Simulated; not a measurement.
## Geometry relaxation, with input and output: CaAs$_{2}$ (part 1 of 2)

CaAs$_{2}$ (P1, 6 atoms in the cell), computed with DFT PBE, scalar-relativistic, plane waves, PAW.

The structure was built on a prototype by a generator; it need not be a known phase. The run did not end well. It belongs to a series of runs on one base structure; here: MoSi2 (C11b) type (I4/mmm, No. 139); cell x2, atoms moved at random (sigma 0.05 Å) and cell strained at random (1.5 %), then relaxed without symmetry. Figures and captions count atoms from 1; the log counts them from 0 in places.

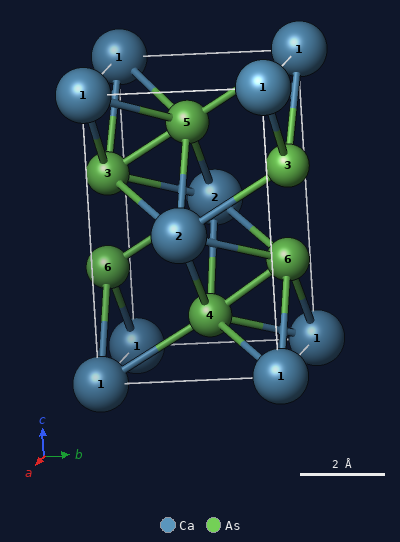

Figure 1. The starting structure (ball-and-stick view of the cell of the calculation, seen slightly off an axis; atoms are numbered from 1 in the order of the input).

**Input**
```yaml
crystal:
  lattice:
    - [0.0126784961, 4.1419112313, 0.0090168811]
    - [2.0870843263, 2.0677593618, -4.4403993428]
    - [-6.114282768, 2.0424023697, -4.3828999078]
  atoms:
    - { symbol: Ca, position: [0.0113421343, 0.0120960414, 0.0031280945] }
    - { symbol: Ca, position: [-0.0066244731, 0.4911611007, 0.5018243366] }
    - { symbol: As, position: [0.6402172262, 0.0419969865, 0.6826388522] }
    - { symbol: As, position: [0.632748212, 0.5610984795, 0.1765040138] }
    - { symbol: As, position: [0.3648300805, 0.4420598394, 0.8131743727] }
    - { symbol: As, position: [0.3574868201, 0.9515875524, 0.3227303302] }
basis:
  ecutwfc: 420
kpoints:
  mp_grid: { grid: [6, 6, 6] }
hamiltonian:
  xc: pbe
scf:
  occupations: { method: gaussian, width: 0.1 }
output:
  forces: true
  stress: true
  eigenvalues: true
relax:
  adjacent_minimum: "off"
  f_tol: 0.015
  max_steps: 120
  cell: { stress_tol: 0.15 }
```

Run as:
```bash
dft run input.yaml --threads 1 --pin off --max-ram 2560MiB --backend cpu --events-out ev --progress --plain --runs-dir out
```

**Output**
```
Engine: dft, x86_64-unknown-linux-gnu
Pseudopotentials: kind: paw
Pseudopotential: Ca, paw, valence charge 10, recommended cutoff 420 eV (normal), Ca.paw
Pseudopotential: As, paw, valence charge 15, recommended cutoff 420 eV (normal), As.paw
Functional definition: PBE
  parameter kappa = 0.804
  parameter beta = 0.06672455060314922
  exchange = pbe_x(kappa = kappa, mu = beta*pi^2/3)
  correlation = pbe_c(beta = beta)
Crystal: 6 atoms, lattice volume = 150.493 Å³
Basis set: ecut = 420 eV, 2941 PW (Γ), exchange–correlation on 60×72×108 points (8 copies of the dense FFT grid, shifted against one another)
Bands: 48, of which v1, the nominal top of the filled ones, is band 40 counted from 1 (39 counted from 0)
Symmetry: 1 space group operations
Space group: P1 (ITA 1), of the structure as read, at distance tolerance 5.3e-5 Å
k-points: 112 of 216 (time reversal used)
Non-local potential: Ca, projectors of the file, l = 0: 3, l = 1: 2, l = 2: 2
Non-local potential: As, projectors of the file, l = 0: 2, l = 1: 2, l = 2: 3, l = 3: 1
PAW form: soft (Blöchl's): semilocal exchange-correlation on the pseudo side does not see the compensation charge
PAW one-centre angular grid: Ca, 110 points (default); XC on 64 Gauss nodes
PAW one-centre angular grid: As, 590 points (default); XC on 64 Gauss nodes
Initial density: superposition of atomic densities (neutral atoms: chi_scale 0, normalization atom), corrected by the library's trained network
Initial wavefunctions: pseudopotential atomic-orbital guess
Functional: x = pbe(κ = 0.804, μ = 0.2195149727645171), c = pbe(β = 0.06672455060314922)
SCF iter   1: F=—  HF=-23061.416416 eV  |F-HF|=—  |Δ(HF+E_count)|=         —  Δρ=1.75e-3  dr2=9.00e-3  ethr=1.77e-3  ⟨swp⟩=9.3  Hψ=23045  notcnv=0  defer=5
preconditioner: auto → Kerker (q_TF=auto, 2.456 Å⁻¹)  [metal: Δε(μ)=0.013 eV  Ē_g=7.597 eV  σ=0.100 eV  W_gap=0.08  n_scr=34 (ndim 8)  ℏωp=14.8 eV  f_vac=0.000  D(μ)=4.32/eV (n_scr^D=28)]
SCF iter   2: F=—  HF=-23061.416698 eV  |F-HF|=—  |Δ(HF+E_count)|=   2.82e-4  Δρ=1.01e-3  dr2=3.11e-3  ethr=1.13e-5  ⟨swp⟩=2.0  Hψ=7475  notcnv=0  defer=7
SCF iter   3: F=—  HF=-23061.416577 eV  |F-HF|=—  |Δ(HF+E_count)|=   1.21e-4  Δρ=3.29e-4  dr2=4.33e-4  ethr=3.89e-6  ⟨swp⟩=2.0  Hψ=8524  notcnv=0  defer=7
SCF iter   4: F=—  HF=-23061.416495 eV  |F-HF|=—  |Δ(HF+E_count)|=   8.18e-5  Δρ=1.77e-4  dr2=1.13e-4  ethr=5.42e-7  ⟨swp⟩=2.0  Hψ=9373  notcnv=0  defer=7
SCF iter   5: F=—  HF=-23061.416492 eV  |F-HF|=—  |Δ(HF+E_count)|=   2.84e-6  Δρ=6.96e-5  dr2=1.84e-5  ethr=1.41e-7  ⟨swp⟩=2.0  Hψ=6099  notcnv=0  defer=7
SCF iter   6: F=—  HF=-23061.416486 eV  |F-HF|=—  |Δ(HF+E_count)|=   6.46e-6  Δρ=2.19e-5  dr2=1.03e-6  ethr=2.30e-8  ⟨swp⟩=2.0  Hψ=9266  notcnv=0  defer=7
SCF iter   7: F=—  HF=-23061.416486 eV  |F-HF|=—  |Δ(HF+E_count)|=   2.47e-7  Δρ=8.17e-6  dr2=3.01e-7  ethr=1.29e-9  ⟨swp⟩=2.0  Hψ=9391  notcnv=0  defer=7
SCF iter   8: F=-23061.416486 eV  HF=-23061.416486 eV  |F-HF|=1.48e-8  |Δ(HF+E_count)|=   1.53e-7  Δρ=3.47e-6  dr2=3.64e-8  ethr=1.25e-10  ⟨swp⟩=9.5  Hψ=23390  notcnv=0
SCF 1 converged in 8 iterations: F = -23061.416486 eV  dr2 = 3.64e-8
  greatest PAW one-centre occupation: 0.999 electrons in one spin orbital (limit 2), on the As atom at site 2 (counted from 0), in its partial waves of l = 2
relax step   1: F+E_penalty+E_count = -23061.41648594 eV  Δ(F+E_penalty+E_count) = +0.000e0 eV  max|allowed force component| = 3.226e-1 eV/Å  Δτ_max = 0.0000 Å  P = -0.597 GPa  Ω = 150.493 Å³  (8 SCF iters, dr2 threshold 1.00e-7 eV, accepted)
Crystal: 6 atoms, lattice volume = 147.665 Å³
Basis set: ecut = 420 eV, 2869 PW (Γ), exchange–correlation on 60×72×108 points (8 copies of the dense FFT grid, shifted against one another)
Initial density: handed on by an earlier stage of this run
Initial wavefunctions: those handed on with the density
iter 1 solved again at ethr=1.14e-4 eV; its pass at ethr=3.10e-3 eV (dr2=9.12e-2 eV) is discarded
SCF iter   1: F=—  HF=-23061.473822 eV  |F-HF|=—  |Δ(HF+E_count)|=         —  Δρ=4.75e-3  dr2=9.17e-2  ethr=1.14e-4  ⟨swp⟩=1.1  Hψ=30223  notcnv=0
preconditioner: auto → Kerker (q_TF=auto, 2.463 Å⁻¹)  [metal: Δε(μ)=0.007 eV  Ē_g=7.621 eV  σ=0.100 eV  W_gap=0.04  n_scr=34 (ndim 8)  ℏωp=15.0 eV  f_vac=0.000  D(μ)=4.22/eV (n_scr^D=28)]
SCF iter   2: F=—  HF=-23061.460375 eV  |F-HF|=—  |Δ(HF+E_count)|=   1.34e-2  Δρ=2.59e-3  dr2=2.70e-2  ethr=1.14e-4  ⟨swp⟩=1.0  Hψ=5376  notcnv=0
SCF iter   3: F=—  HF=-23061.454022 eV  |F-HF|=—  |Δ(HF+E_count)|=   6.35e-3  Δρ=7.03e-4  dr2=2.42e-3  ethr=3.37e-5  ⟨swp⟩=2.0  Hψ=7048  notcnv=0
SCF iter   4: F=—  HF=-23061.453288 eV  |F-HF|=—  |Δ(HF+E_count)|=   7.34e-4  Δρ=4.00e-4  dr2=3.98e-4  ethr=3.02e-6  ⟨swp⟩=2.0  Hψ=9645  notcnv=0
SCF iter   5: F=—  HF=-23061.453193 eV  |F-HF|=—  |Δ(HF+E_count)|=   9.54e-5  Δρ=1.56e-4  dr2=4.59e-5  ethr=4.97e-7  ⟨swp⟩=2.0  Hψ=9529  notcnv=0
SCF iter   6: F=—  HF=-23061.453206 eV  |F-HF|=—  |Δ(HF+E_count)|=   1.34e-5  Δρ=3.36e-5  dr2=2.58e-6  ethr=5.74e-8  ⟨swp⟩=2.0  Hψ=6919  notcnv=0
SCF iter   7: F=—  HF=-23061.453207 eV  |F-HF|=—  |Δ(HF+E_count)|=   7.63e-7  Δρ=1.51e-5  dr2=6.56e-7  ethr=7.50e-10  ⟨swp⟩=8.0  Hψ=24173  notcnv=0
SCF iter   8: F=-23061.453207 eV  HF=-23061.453207 eV  |F-HF|=4.91e-8  |Δ(HF+E_count)|=   5.92e-8  Δρ=6.84e-6  dr2=1.37e-7  ethr=7.50e-10  ⟨swp⟩=4.2  Hψ=19331  notcnv=0
SCF 2 converged in 8 iterations: F = -23061.453207 eV  dr2 = 1.37e-7
[... from here on the iterations of each SCF are left out, up to the last one ...]
relax step   2: F+E_penalty+E_count = -23061.45320692 eV  Δ(F+E_penalty+E_count) = -3.672e-2 eV  max|allowed force component| = 8.762e-2 eV/Å  Δτ_max = 0.0784 Å  P = +0.133 GPa  Ω = 147.665 Å³  energy of the carried Pulay correction = +2.648e-4 eV  (8 SCF iters, dr2 threshold 6.00e-7 eV, accepted)
Crystal: 6 atoms, lattice volume = 146.081 Å³
Basis set: ecut = 420 eV, 2843 PW (Γ), exchange–correlation on 60×72×108 points (8 copies of the dense FFT grid, shifted against one another)
preconditioner: auto → Kerker (q_TF=auto, 2.468 Å⁻¹)  [metal: Δε(μ)=0.002 eV  Ē_g=7.672 eV  σ=0.100 eV  W_gap=0.01  n_scr=34 (ndim 8)  ℏωp=15.1 eV  f_vac=0.000  D(μ)=3.99/eV (n_scr^D=28)]
SCF 3 converged in 8 iterations: F = -23061.505442 eV  dr2 = 1.60e-7
relax step   3: F+E_penalty+E_count = -23061.50544153 eV  Δ(F+E_penalty+E_count) = -5.223e-2 eV  max|allowed force component| = 3.610e-1 eV/Å  Δτ_max = 0.1233 Å  P = +0.580 GPa  Ω = 146.081 Å³  energy of the carried Pulay correction = +4.153e-4 eV  (8 SCF iters, dr2 threshold 5.08e-7 eV, accepted)
Crystal: 6 atoms, lattice volume = 145.361 Å³
Basis set: ecut = 420 eV, 2831 PW (Γ), exchange–correlation on 60×72×108 points (8 copies of the dense FFT grid, shifted against one another)
preconditioner: auto → Kerker (q_TF=auto, 2.470 Å⁻¹)  [metal: Δε(μ)=0.004 eV  Ē_g=7.700 eV  σ=0.100 eV  W_gap=0.02  n_scr=34 (ndim 8)  ℏωp=15.1 eV  f_vac=0.000  D(μ)=3.73/eV (n_scr^D=24)]
SCF 4 converged in 9 iterations: F = -23061.569927 eV  dr2 = 6.70e-8
relax step   4: F+E_penalty+E_count = -23061.56992657 eV  Δ(F+E_penalty+E_count) = -6.449e-2 eV  max|allowed force component| = 4.331e-1 eV/Å  Δτ_max = 0.0824 Å  P = +0.583 GPa  Ω = 145.361 Å³  energy of the carried Pulay correction = +4.843e-4 eV  (9 SCF iters, dr2 threshold 6.00e-7 eV, accepted)
Crystal: 6 atoms, lattice volume = 144.099 Å³
Basis set: ecut = 420 eV, 2803 PW (Γ), exchange–correlation on 60×72×108 points (8 copies of the dense FFT grid, shifted against one another)
preconditioner: auto → Kerker (q_TF=auto, 2.473 Å⁻¹)  [metal: Δε(μ)=0.014 eV  Ē_g=7.734 eV  σ=0.100 eV  W_gap=0.08  n_scr=38 (ndim 8)  ℏωp=15.2 eV  f_vac=0.000  D(μ)=3.90/eV (n_scr^D=28)]
SCF 5 converged in 9 iterations: F = -23061.640935 eV  dr2 = 6.75e-8
relax step   5: F+E_penalty+E_count = -23061.64093520 eV  Δ(F+E_penalty+E_count) = -7.101e-2 eV  max|allowed force component| = 5.039e-1 eV/Å  Δτ_max = 0.0800 Å  P = +0.776 GPa  Ω = 144.099 Å³  energy of the carried Pulay correction = +6.060e-4 eV  (9 SCF iters, dr2 threshold 6.00e-7 eV, accepted)
Crystal: 6 atoms, lattice volume = 142.458 Å³
Basis set: ecut = 420 eV, 2795 PW (Γ), exchange–correlation on 60×72×108 points (8 copies of the dense FFT grid, shifted against one another)
preconditioner: auto → Kerker (q_TF=auto, 2.478 Å⁻¹)  [metal: Δε(μ)=0.002 eV  Ē_g=7.796 eV  σ=0.100 eV  W_gap=0.01  n_scr=40 (ndim 8)  ℏωp=15.2 eV  f_vac=0.000  D(μ)=3.46/eV (n_scr^D=18)]
SCF 6 converged in 9 iterations: F = -23061.759164 eV  dr2 = 1.12e-7
relax step   6: F+E_penalty+E_count = -23061.75916393 eV  Δ(F+E_penalty+E_count) = -1.182e-1 eV  max|allowed force component| = 1.601e-1 eV/Å  Δτ_max = 0.1685 Å  P = +0.979 GPa  Ω = 142.458 Å³  energy of the carried Pulay correction = +7.657e-4 eV  (9 SCF iters, dr2 threshold 6.00e-7 eV, accepted)
Crystal: 6 atoms, lattice volume = 147.858 Å³
Basis set: ecut = 420 eV, 2891 PW (Γ), exchange–correlation on 60×72×108 points (8 copies of the dense FFT grid, shifted against one another)
preconditioner: auto → Kerker (q_TF=auto, 2.463 Å⁻¹)  [metal: Δε(μ)=0.017 eV  Ē_g=7.687 eV  σ=0.100 eV  W_gap=0.10  n_scr=40 (ndim 8)  ℏωp=15.0 eV  f_vac=0.000  D(μ)=2.80/eV (n_scr^D=18)]
SCF 7 converged in 9 iterations: F = -23061.767271 eV  dr2 = 1.95e-7
relax step   7: F+E_penalty+E_count = -23061.76727071 eV  Δ(F+E_penalty+E_count) = -8.107e-3 eV  max|allowed force component| = 3.720e-1 eV/Å  Δτ_max = 0.1154 Å  P = -1.352 GPa  Ω = 147.858 Å³  energy of the carried Pulay correction = +2.465e-4 eV  (9 SCF iters, dr2 threshold 6.00e-7 eV, accepted)
Crystal: 6 atoms, lattice volume = 145.585 Å³
Basis set: ecut = 420 eV, 2855 PW (Γ), exchange–correlation on 60×72×108 points (8 copies of the dense FFT grid, shifted against one another)
preconditioner: auto → Kerker (q_TF=auto, 2.469 Å⁻¹)  [metal: Δε(μ)=0.014 eV  Ē_g=7.725 eV  σ=0.100 eV  W_gap=0.08  n_scr=40 (ndim 8)  ℏωp=15.1 eV  f_vac=0.000  D(μ)=2.15/eV (n_scr^D=8)]
SCF 8 converged in 8 iterations: F = -23061.845556 eV  dr2 = 5.65e-7
relax step   8: F+E_penalty+E_count = -23061.84555550 eV  Δ(F+E_penalty+E_count) = -7.828e-2 eV  max|allowed force component| = 3.103e-1 eV/Å  Δτ_max = 0.0699 Å  P = -0.467 GPa  Ω = 145.585 Å³  energy of the carried Pulay correction = +4.627e-4 eV  (8 SCF iters, dr2 threshold 6.00e-7 eV, accepted)
Crystal: 6 atoms, lattice volume = 140.287 Å³
Basis set: ecut = 420 eV, 2739 PW (Γ), exchange–correlation on 60×72×108 points (8 copies of the dense FFT grid, shifted against one another)
preconditioner: auto → Kerker (q_TF=auto, 2.484 Å⁻¹)  [metal: Δε(μ)=0.011 eV  Ē_g=7.689 eV  σ=0.100 eV  W_gap=0.06  n_scr=38 (ndim 8)  ℏωp=15.4 eV  f_vac=0.000  D(μ)=2.66/eV (n_scr^D=18)]
SCF 9 converged in 9 iterations: F = -23061.802353 eV  dr2 = 2.96e-7
relax step   9: F+E_penalty+E_count = -23061.80235289 eV  Δ(F+E_penalty+E_count) = +4.320e-2 eV  max|allowed force component| = 6.132e-1 eV/Å  Δτ_max = 0.1694 Å  P = +0.417 GPa  Ω = 140.287 Å³  energy of the carried Pulay correction = +9.799e-4 eV  (9 SCF iters, dr2 threshold 6.00e-7 eV, rejected (line search))
Crystal: 6 atoms, lattice volume = 144.146 Å³
Basis set: ecut = 420 eV, 2817 PW (Γ), exchange–correlation on 60×72×108 points (8 copies of the dense FFT grid, shifted against one another)
preconditioner: auto → Kerker (q_TF=auto, 2.473 Å⁻¹)  [metal: Δε(μ)=0.009 eV  Ē_g=7.812 eV  σ=0.100 eV  W_gap=0.05  n_scr=40 (ndim 8)  ℏωp=15.2 eV  f_vac=0.000  D(μ)=2.09/eV (n_scr^D=8)]
SCF 10 converged in 13 iterations: F = -23061.891034 eV  dr2 = 1.19e-10
relax step  10: F+E_penalty+E_count = -23061.89103402 eV  Δ(F+E_penalty+E_count) = -4.548e-2 eV  max|allowed force component| = 1.286e-1 eV/Å  Δτ_max = 0.0971 Å  P = -0.245 GPa  Ω = 144.146 Å³  energy of the carried Pulay correction = +6.014e-4 eV  (13 SCF iters, accepted)
Crystal: 6 atoms, lattice volume = 142.418 Å³
Basis set: ecut = 420 eV, 2777 PW (Γ), exchange–correlation on 60×72×108 points (8 copies of the dense FFT grid, shifted against one another)
preconditioner: auto → Kerker (q_TF=auto, 2.478 Å⁻¹)  [metal: Δε(μ)=0.017 eV  Ē_g=7.797 eV  σ=0.100 eV  W_gap=0.10  n_scr=40 (ndim 8)  ℏωp=15.2 eV  f_vac=0.000  D(μ)=1.96/eV (n_scr^D=8)]
SCF 11 converged in 9 iterations: F = -23061.901377 eV  dr2 = 2.23e-7
relax step  11: F+E_penalty+E_count = -23061.90137705 eV  Δ(F+E_penalty+E_count) = -1.034e-2 eV  max|allowed force component| = 1.003e-1 eV/Å  Δτ_max = 0.0965 Å  P = +0.233 GPa  Ω = 142.418 Å³  energy of the carried Pulay correction = +7.696e-4 eV  (9 SCF iters, dr2 threshold 6.00e-7 eV, accepted)
Crystal: 6 atoms, lattice volume = 142.375 Å³
Basis set: ecut = 420 eV, 2771 PW (Γ), exchange–correlation on 60×72×108 points (8 copies of the dense FFT grid, shifted against one another)
preconditioner: auto → Kerker (q_TF=auto, 2.478 Å⁻¹)  [metal: Δε(μ)=0.018 eV  Ē_g=7.809 eV  σ=0.100 eV  W_gap=0.10  n_scr=42 (ndim 8)  ℏωp=15.2 eV  f_vac=0.000  D(μ)=1.88/eV (n_scr^D=8)]
SCF 12 converged in 7 iterations: F = -23061.902752 eV  dr2 = 4.67e-7
relax step  12: F+E_penalty+E_count = -23061.90275248 eV  Δ(F+E_penalty+E_count) = -1.375e-3 eV  max|allowed force component| = 6.924e-2 eV/Å  Δτ_max = 0.0306 Å  P = +0.164 GPa  Ω = 142.375 Å³  energy of the carried Pulay correction = +7.739e-4 eV  (7 SCF iters, dr2 threshold 6.00e-7 eV, accepted)
Crystal: 6 atoms, lattice volume = 142.402 Å³
Basis set: ecut = 420 eV, 2751 PW (Γ), exchange–correlation on 60×72×108 points (8 copies of the dense FFT grid, shifted against one another)
preconditioner: auto → Kerker (q_TF=auto, 2.478 Å⁻¹)  [metal: Δε(μ)=0.049 eV  Ē_g=7.795 eV  σ=0.100 eV  W_gap=0.26  n_scr=40 (ndim 8)  ℏωp=15.2 eV  f_vac=0.000  D(μ)=1.95/eV (n_scr^D=8)]
SCF 13 converged in 7 iterations: F = -23061.907736 eV  dr2 = 5.09e-7
relax step  13: F+E_penalty+E_count = -23061.90773566 eV  Δ(F+E_penalty+E_count) = -4.983e-3 eV  max|allowed force component| = 3.095e-2 eV/Å  Δτ_max = 0.0229 Å  P = +0.026 GPa  Ω = 142.402 Å³  energy of the carried Pulay correction = +7.712e-4 eV  (7 SCF iters, dr2 threshold 6.00e-7 eV, accepted)
Crystal: 6 atoms, lattice volume = 142.632 Å³
Basis set: ecut = 420 eV, 2769 PW (Γ), exchange–correlation on 60×72×108 points (8 copies of the dense FFT grid, shifted against one another)
preconditioner: auto → Kerker (q_TF=auto, 2.478 Å⁻¹)  [metal: Δε(μ)=0.062 eV  Ē_g=7.802 eV  σ=0.100 eV  W_gap=0.31  n_scr=40 (ndim 8)  ℏωp=15.2 eV  f_vac=0.000  D(μ)=1.93/eV (n_scr^D=8)]
SCF 14 converged in 7 iterations: F = -23061.908461 eV  dr2 = 3.92e-8
relax step  14: F+E_penalty+E_count = -23061.90846086 eV  Δ(F+E_penalty+E_count) = -7.252e-4 eV  max|allowed force component| = 1.683e-2 eV/Å  Δτ_max = 0.0104 Å  P = -0.005 GPa  Ω = 142.632 Å³  energy of the carried Pulay correction = +7.487e-4 eV  (7 SCF iters, dr2 threshold 8.71e-8 eV, accepted)
Crystal: 6 atoms, lattice volume = 142.606 Å³
Basis set: ecut = 420 eV, 2767 PW (Γ), exchange–correlation on 60×72×108 points (8 copies of the dense FFT grid, shifted against one another)
preconditioner: auto → Kerker (q_TF=auto, 2.478 Å⁻¹)  [metal: Δε(μ)=0.062 eV  Ē_g=7.799 eV  σ=0.100 eV  W_gap=0.32  n_scr=40 (ndim 8)  ℏωp=15.2 eV  f_vac=0.000  D(μ)=1.95/eV (n_scr^D=8)]
SCF 15 converged in 6 iterations: F = -23061.908519 eV  dr2 = 9.80e-9
relax step  15: F+E_penalty+E_count = -23061.90851896 eV  Δ(F+E_penalty+E_count) = -5.810e-5 eV  max|allowed force component| = 2.891e-3 eV/Å  Δτ_max = 0.0034 Å  P = +0.007 GPa  Ω = 142.606 Å³  energy of the carried Pulay correction = +7.512e-4 eV  (6 SCF iters, dr2 threshold 1.77e-8 eV, accepted)
Basis set: ecut = 420 eV, 2767 PW (Γ), exchange–correlation on 54×80×100 points (8 copies of the dense FFT grid, shifted against one another)
Initial wavefunctions: pseudopotential atomic-orbital guess (no wavefunctions were taken with the density)
iter 1 solved again at ethr=4.05e-7 eV; its pass at ethr=3.10e-3 eV (dr2=3.24e-4 eV) is discarded
SCF iter   1: F=—  HF=-23061.917431 eV  |F-HF|=—  |Δ(HF+E_count)|=         —  Δρ=2.61e-4  dr2=1.32e-5  ethr=4.05e-7  ⟨swp⟩=3.0  Hψ=35298  notcnv=0
preconditioner: auto → Kerker (q_TF=auto, 2.478 Å⁻¹)  [metal: Δε(μ)=0.062 eV  Ē_g=7.800 eV  σ=0.100 eV  W_gap=0.32  n_scr=40 (ndim 8)  ℏωp=15.2 eV  f_vac=0.000  D(μ)=1.95/eV (n_scr^D=8)]
SCF iter   2: F=—  HF=-23061.917494 eV  |F-HF|=—  |Δ(HF+E_count)|=   6.28e-5  Δρ=1.45e-4  dr2=4.97e-6  ethr=1.65e-8  ⟨swp⟩=2.0  Hψ=9641  notcnv=0
SCF iter   3: F=—  HF=-23061.917520 eV  |F-HF|=—  |Δ(HF+E_count)|=   2.58e-5  Δρ=5.44e-5  dr2=7.75e-7  ethr=6.21e-9  ⟨swp⟩=2.0  Hψ=6721  notcnv=0
SCF iter   4: F=—  HF=-23061.917523 eV  |F-HF|=—  |Δ(HF+E_count)|=   3.54e-6  Δρ=4.14e-6  dr2=1.76e-8  ethr=9.69e-10  ⟨swp⟩=3.0  Hψ=9992  notcnv=0
SCF iter   5: F=—  HF=-23061.917523 eV  |F-HF|=—  |Δ(HF+E_count)|=   1.48e-8  Δρ=6.56e-7  dr2=1.04e-9  ethr=2.20e-11  ⟨swp⟩=2.0  Hψ=9640  notcnv=0
SCF iter   6: F=-23061.917523 eV  HF=-23061.917523 eV  |F-HF|=5.46e-11  |Δ(HF+E_count)|=  2.62e-10  Δρ=1.66e-7  dr2=1.32e-10  ethr=1.00e-12  ⟨swp⟩=5.2  Hψ=17821  notcnv=0
SCF 16 converged in 6 iterations: F = -23061.917523 eV  dr2 = 1.32e-10
relax step  16: F+E_penalty+E_count = -23061.91752339 eV  Δ(F+E_penalty+E_count) = -9.004e-3 eV  max|allowed force component| = 3.018e-3 eV/Å  Δτ_max = 0.0000 Å  P = +0.128 GPa  Ω = 142.606 Å³  stress off target by 3.41e-1 GPa  SCF on the basis re-selected at this cell (its energy is not comparable with the rows above)  (6 SCF iters)
basis re-selected at this cell: Δ(F+E_penalty+E_count) = -9.004e-3 eV, ΔP = +0.120 GPa vs the last step (what re-selecting the basis moved, of the pressure what is left beyond the Pulay correction that the steps carried, after the strain that the cell walked since its last selection, with what the two solves' SCF thresholds leave and, on support functions, any second-order correction that the steps lacked; it is no measure of the basis error at this ecutwfc). The dense FFT grid was sized anew with the basis: this SCF ran on 27×40×50 points, the steps before it on 30×36×54, so part of this shift can come from that change (see relax.cell in the input reference). This SCF's stress stands 3.41e-1 GPa from its target on what of the cell is left free (relax.cell.stress_tol is 1.50e-1 GPa) and its largest allowed force component is 3.02e-3 eV/Å (relax.f_tol is 1.50e-2 eV/Å): not within both, so this SCF does not close the relaxation
Crystal: 6 atoms, lattice volume = 143.136 Å³
Basis set: ecut = 420 eV, 2785 PW (Γ), exchange–correlation on 54×80×100 points (8 copies of the dense FFT grid, shifted against one another)
iter 1 solved again at ethr=7.47e-7 eV; its pass at ethr=3.10e-3 eV (dr2=5.98e-4 eV) is discarded
SCF iter   1: F=—  HF=-23061.918319 eV  |F-HF|=—  |Δ(HF+E_count)|=         —  Δρ=4.62e-4  dr2=6.58e-4  ethr=7.47e-7  ⟨swp⟩=2.1  Hψ=25163  notcnv=0
```

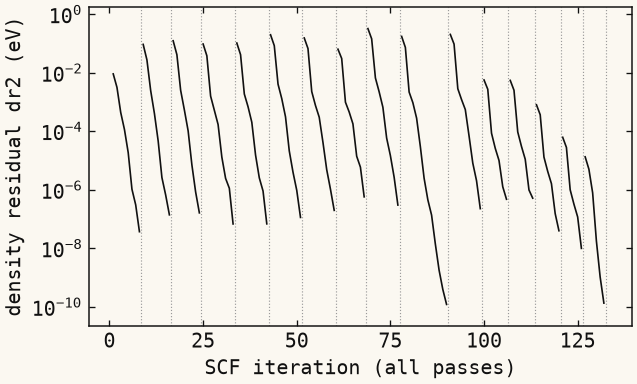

Figure 2. Convergence of the self-consistent field: density residual dr2 against the SCF iteration. Dotted lines part the SCF passes that the log prints in full.

The PBE cell relaxation behind this (6 atoms in its input) was stopped at its time limit after 12 min of wall time on one thread of Intel Xeon 6975P-C (Granite Rapids), with a peak memory of 0.81 GiB. The host was shared, and the program was a development build.
